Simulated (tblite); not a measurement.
Run report: C$_{3}$H$_{7}$BN$_{2}$, frequency calculation

- system: C$_{3}$H$_{7}$BN$_{2}$
- method: GFN2-xTB harmonic vibrations, gas phase (tblite 0.8.0)

It belongs to a series of runs on one base structure; here: H on N replaced by CH3.

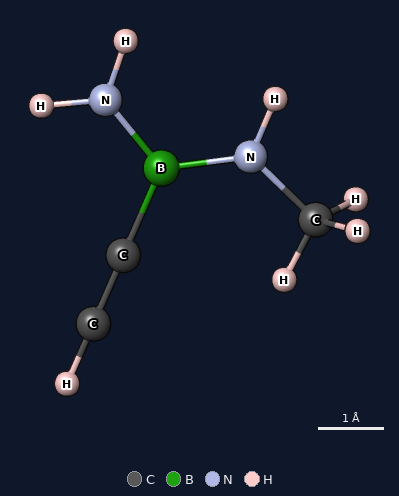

**Figure 1.** The input geometry (ball-and-stick view, seen at a tilt). Bond lengths as drawn: B–C 1.53 Å, B–N 1.40 to 1.41 Å, C–C 1.20 Å, C–H 1.05 to 1.10 Å, C–N 1.44 Å and H–N 1.00 to 1.01 Å.

Key numbers

- outcome: converged
- total energy: −463.6707 eV
- zero-point energy: 64.0750 kcal/mol
- hardware: 1 CPU thread, shared host
- peak memory: 0.18 GiB

The input
```
{"job": {"kind": "ir", "xc": "GFN2-xTB", "basis": "xTB"}, "charge": 0, "multiplicity": 1}
C      1.906165    -1.683291    -0.553455
C      1.272492    -0.700503    -0.274945
B      0.467144     0.550024     0.080678
N      1.145612     1.764453     0.297116
N     -0.931741     0.482020     0.188625
C     -1.762953    -0.679507     0.001721
H      2.461225    -2.543287    -0.797513
H      0.685746     2.625761     0.531615
H      2.142719     1.849162     0.230225
H     -1.456115     1.310619     0.425192
H     -1.129117    -1.528419    -0.247550
H     -2.481577    -0.528642    -0.811839
H     -2.323987    -0.917905     0.912402
```

The first line tells a small driver script what to run in tblite; the rest is the geometry in Å.

Run as:
```bash
OMP_NUM_THREADS=1 python <driver script> task.json out
```

Output
```
mode    cm-1     km/mol
  1     118.4      0.06
  2     130.3      1.22
  3     148.5      0.02
  4     208.8      2.83
  5     235.2      1.51
  6     376.3      0.53
  7     400.2    187.24
  8     471.8      7.25
  9     494.1      2.75
 10     508.6     17.95
 11     584.1    146.55
 12     678.5     11.27
 13     689.6      2.29
 14     689.7     26.26
 15     817.6     11.12
 16    1053.7     45.93
 17    1117.2      1.56
 18    1131.0     19.48
 19    1287.5    150.67
 20    1300.2    128.13
 21    1416.1     36.91
 22    1457.4    258.27
 23    1485.4      4.14
 24    1505.5     28.48
 25    1535.9    134.55
 26    2227.8     11.45
 27    2904.7     70.32
 28    2934.4     93.84
 29    3031.3     17.35
 30    3355.2      6.31
 31    3447.3     12.15
 32    3515.3      3.84
 33    3563.8      3.56
```

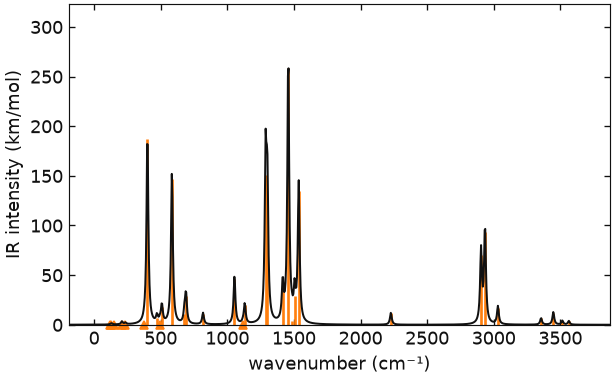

**Figure 2.** Harmonic infrared spectrum, unscaled: sticks (degenerate modes added up, dark ones marked on the axis) with a Lorentzian envelope of 16 cm⁻¹ full width, scaled to the tallest stick. 33 modes from 118 to 3564 cm⁻¹, none imaginary. The strongest line is at 1457 cm⁻¹ (258 km/mol).

Run time: the GFN2-xTB harmonic vibrations run behind this (13 atoms in its input) needed 0.41 s (wall time) on one thread of Arm Neoverse N1. The machine was shared with other jobs.
